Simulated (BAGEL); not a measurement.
**C5H8 (2,3-pentadiene): PBE0/6-31G(d) (density fitting with cc-pvqz-jkfit, spherical functions)**

Aim: the energy change on altering one bond length of C5H8 (2,3-pentadiene) at PBE0/6-31G* (density fitting with cc-pvqz-jkfit, spherical functions), from 2 runs. 

The results are computed with BAGEL 1.2.2.

1 further run of the same task is left out (set aside as unsound or not needed). Runs told in other sessions of the task aren't counted.

### 1 Starting point

C5H8 has 13 atoms, charge 0, and is taken as a singlet. SMILES: `CC=C=CC`. Geometry: relaxed at PBE0-D4/def2-TZVP.

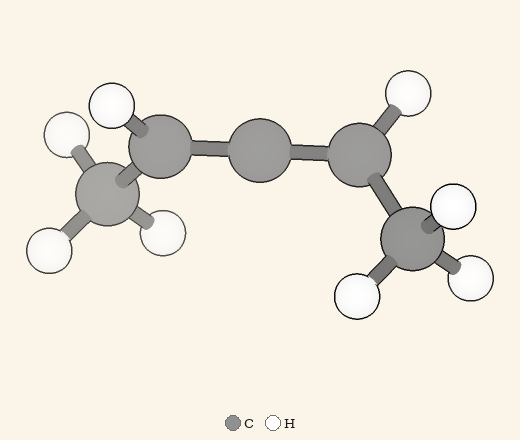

Viewed from a chosen angle; carbon grey, hydrogen white.

### 2 The energy at PBE0/6-31G(d) (density fitting with cc-pvqz-jkfit, spherical functions)

Input file input.json:

```json
{ "bagel": [

{
  "title": "molecule",
  "basis": "6-31gs.json",
  "df_basis": "cc-pvqz-jkfit",
  "angstrom": "true",
  "geometry": [
    { "atom": "C", "xyz": [   -1.343300,    0.258450,    1.910400 ] },
    { "atom": "C", "xyz": [    0.052700,    0.058430,    1.405360 ] },
    { "atom": "C", "xyz": [    0.436390,    0.259500,    0.177050 ] },
    { "atom": "C", "xyz": [    0.813970,    0.456760,   -1.053760 ] },
    { "atom": "C", "xyz": [    0.797240,   -0.582990,   -2.131960 ] },
    { "atom": "H", "xyz": [   -1.743130,   -0.671330,    2.326210 ] },
    { "atom": "H", "xyz": [   -2.006850,    0.592460,    1.112610 ] },
    { "atom": "H", "xyz": [   -1.363890,    1.003340,    2.711670 ] },
    { "atom": "H", "xyz": [    0.796120,   -0.278280,    2.126890 ] },
    { "atom": "H", "xyz": [    1.172370,    1.448140,   -1.328280 ] },
    { "atom": "H", "xyz": [    0.423230,   -1.535100,   -1.755230 ] },
    { "atom": "H", "xyz": [    1.802160,   -0.741420,   -2.534860 ] },
    { "atom": "H", "xyz": [    0.163010,   -0.267940,   -2.966080 ] }
  ]
},
{ "title": "ks", "xc_func": "pbe0" },
{ "title": "print", "file": "orbitals.molden", "orbitals": "true" }

]}
```

The basis set 6-31G* is read from a file made from the Basis Set Exchange's data (not shown).

On the command line:

```sh
BAGEL_NUM_THREADS=1 BAGEL input.json > input.out
```

What it wrote:

```text
* using 1 threads per process

  ===============================================================
  ===============================================================

  *** Geometry ***

  { "atom" : "C", "xyz" : [     -2.538469,      0.488400,      3.610133 ] },
  { "atom" : "C", "xyz" : [      0.099589,      0.110417,      2.655746 ] },
  { "atom" : "C", "xyz" : [      0.824658,      0.490384,      0.334576 ] },
  { "atom" : "C", "xyz" : [      1.538180,      0.863151,     -1.991318 ] },
  { "atom" : "C", "xyz" : [      1.506565,     -1.101691,     -4.028821 ] },
  { "atom" : "H", "xyz" : [     -3.294038,     -1.268630,      4.395900 ] },
  { "atom" : "H", "xyz" : [     -3.792397,      1.119587,      2.102528 ] },
  { "atom" : "H", "xyz" : [     -2.577379,      1.896038,      5.124314 ] },
  { "atom" : "H", "xyz" : [      1.504449,     -0.525873,      4.019240 ] },
  { "atom" : "H", "xyz" : [      2.215458,      2.736588,     -2.510085 ] },
  { "atom" : "H", "xyz" : [      0.799789,     -2.900919,     -3.316904 ] },
  { "atom" : "H", "xyz" : [      3.405589,     -1.401081,     -4.790191 ] },
  { "atom" : "H", "xyz" : [      0.308044,     -0.506333,     -5.605079 ] },

  Number of auxiliary basis functions:      938

  Since a DF basis is specified, we compute 2- and 3-index integrals:
    o Being stored without compression. Storage requirement is 0.055 GB

  Number of basis functions:       86
  Number of electrons      :       38

    * METHOD: MOLECULE                             1.12

  *** Kohn-Sham DFT ***

    * Removing 24874 points whose weight is below 1.00e-10
    * Grid points: 168904

  === Nuclear Repulsion ===
   152.8836917114

       - DIIS with orbital gradients will be used.

  === KS iteration (pbe0 / 6-31gs.json) ===
      0       -146.79372624          0.14200444           0.56
      1       -153.32150209          0.13714979           0.56
      2       -134.60751872          0.17551224           0.56
      3       -188.44509742          0.10276316           0.56
      4       -194.42086609          0.03427034           0.57
      5       -194.53032009          0.03159808           0.57
      6       -194.58122418          0.02930633           0.57
      7       -194.95761941          0.01228020           0.56
      8       -195.03879646          0.00102334           0.56
      9       -195.03930482          0.00025538           0.56
     10       -195.03932999          0.00006776           0.57
     11       -195.03933201          0.00001874           0.57
     12       -195.03933219          0.00000476           0.57
     13       -195.03933220          0.00000223           0.56
     14       -195.03933220          0.00000143           0.58
     15       -195.03933220          0.00000019           0.59
     16       -195.03933220          0.00000015           0.57
     17       -195.03933220          0.00000004           0.58
     18       -195.03933220          0.00000001           0.58
    * SCF iteration converged.

    * Permanent dipole moment:
           (    0.061688,     0.036702,     0.025027) a.u.

    * METHOD: KS                                  11.99

    * METHOD: PRINT                                0.02

  ===============================================================
```

Wall time 14 s (1 thread of Arm Neoverse V1, shared host); peak memory 0.66 GiB.

### 3 The distorted shape at the same level

Input file input.json:

```json
{ "bagel": [

{
  "title": "molecule",
  "basis": "6-31gs.json",
  "df_basis": "cc-pvqz-jkfit",
  "angstrom": true,
  "geometry": [
    { "atom": "C", "xyz": [   -1.494001,    0.282209,    1.970820 ] },
    { "atom": "C", "xyz": [   -0.098001,    0.082189,    1.465780 ] },
    { "atom": "C", "xyz": [    0.285689,    0.283259,    0.237470 ] },
    { "atom": "C", "xyz": [    0.663269,    0.480519,   -0.993340 ] },
    { "atom": "C", "xyz": [    0.646539,   -0.559231,   -2.071540 ] },
    { "atom": "H", "xyz": [   -1.893831,   -0.647571,    2.386630 ] },
    { "atom": "H", "xyz": [   -2.157551,    0.616219,    1.173030 ] },
    { "atom": "H", "xyz": [   -1.514591,    1.027099,    2.772090 ] },
    { "atom": "H", "xyz": [    0.645419,   -0.254521,    2.187310 ] },
    { "atom": "H", "xyz": [    1.021669,    1.471899,   -1.267860 ] },
    { "atom": "H", "xyz": [    0.272529,   -1.511341,   -1.694810 ] },
    { "atom": "H", "xyz": [    1.802160,   -0.741420,   -2.534860 ] },
    { "atom": "H", "xyz": [    0.012309,   -0.244181,   -2.905660 ] }
  ]
},
{ "title": "ks", "xc_func": "pbe0" },
{ "title": "print", "file": "orbitals.molden", "orbitals": true }

]}
```

The basis set 6-31G* is read from a file made from the Basis Set Exchange's data (not shown).

On the command line:

```sh
BAGEL_NUM_THREADS=1 BAGEL input.json > input.out
```

What it wrote:

```text
* using 1 threads per process

  ===============================================================
  ===============================================================

  *** Geometry ***

  { "atom" : "C", "xyz" : [     -2.823253,      0.533298,      3.724310 ] },
  { "atom" : "C", "xyz" : [     -0.185195,      0.155315,      2.769923 ] },
  { "atom" : "C", "xyz" : [      0.539874,      0.535282,      0.448753 ] },
  { "atom" : "C", "xyz" : [      1.253397,      0.908049,     -1.877141 ] },
  { "atom" : "C", "xyz" : [      1.221782,     -1.056793,     -3.914643 ] },
  { "atom" : "H", "xyz" : [     -3.578822,     -1.223732,      4.510077 ] },
  { "atom" : "H", "xyz" : [     -4.077180,      1.164485,      2.216705 ] },
  { "atom" : "H", "xyz" : [     -2.862162,      1.940936,      5.238491 ] },
  { "atom" : "H", "xyz" : [      1.219665,     -0.480975,      4.133417 ] },
  { "atom" : "H", "xyz" : [      1.930675,      2.781486,     -2.395908 ] },
  { "atom" : "H", "xyz" : [      0.515005,     -2.856021,     -3.202727 ] },
  { "atom" : "H", "xyz" : [      3.405589,     -1.401081,     -4.790191 ] },
  { "atom" : "H", "xyz" : [      0.023261,     -0.461435,     -5.490902 ] },

  Number of auxiliary basis functions:      938

  Since a DF basis is specified, we compute 2- and 3-index integrals:
    o Being stored without compression. Storage requirement is 0.055 GB

  Number of basis functions:       86
  Number of electrons      :       38

    * METHOD: MOLECULE                             1.12

  *** Kohn-Sham DFT ***

    * Removing 24639 points whose weight is below 1.00e-10
    * Grid points: 169139

  === Nuclear Repulsion ===
   152.2941356908

       - DIIS with orbital gradients will be used.

  === KS iteration (pbe0 / 6-31gs.json) ===
      0       -146.92207853          0.14171806           0.58
      1       -153.50632468          0.13607205           0.57
      2       -134.84157439          0.17520199           0.58
      3       -187.27902842          0.10716815           0.57
      4       -194.26884282          0.03814789           0.57
      5       -194.34789067          0.03563456           0.57
      6       -194.45768572          0.03288992           0.57
      7       -194.98163171          0.00911381           0.58
      8       -195.02365067          0.00287333           0.59
      9       -195.02665164          0.00145728           0.58
     10       -195.02760736          0.00031791           0.58
     11       -195.02765995          0.00006345           0.58
     12       -195.02766197          0.00001105           0.58
     13       -195.02766202          0.00000339           0.59
     14       -195.02766202          0.00000121           0.59
     15       -195.02766202          0.00000091           0.59
     16       -195.02766202          0.00000012           0.59
     17       -195.02766202          0.00000006           0.59
     18       -195.02766202          0.00000002           0.59
     19       -195.02766202          0.00000000           0.59
    * SCF iteration converged.

    * Permanent dipole moment:
           (    0.114211,     0.020726,    -0.021529) a.u.

    * METHOD: KS                                  12.86

    * METHOD: PRINT                                0.02

  ===============================================================
```

Wall time 14 s (1 thread of Arm Neoverse V1, shared host); peak memory 0.66 GiB.

### 4 Outcome

Level: PBE0/6-31G* (density fitting with cc-pvqz-jkfit, spherical functions).

| quantity | value |
| --- | --- |
| first shape: total energy | -195.03933 Eh |
| first shape: dipole moment | 0.19 D |
| first shape: HOMO energy | -6.85 eV |
| first shape: LUMO energy | 1.15 eV |
| first shape: HOMO–LUMO gap | 8.00 eV |
| distorted shape: total energy | -195.02766 Eh |
| distorted shape: dipole moment | 0.30 D |
| distorted shape: HOMO energy | -6.84 eV |
| distorted shape: LUMO energy | 1.00 eV |
| distorted shape: HOMO–LUMO gap | 7.85 eV |
| energy change with the C5–H12 bond stretched from 1.094 to 1.258 Å | 0.318 eV |

With the C5–H12 bond stretched from 1.094 to 1.258 Å the energy rises by 0.32 eV (30.6 kJ/mol). The first shape isn't relaxed at this level, so the change isn't measured from a minimum.
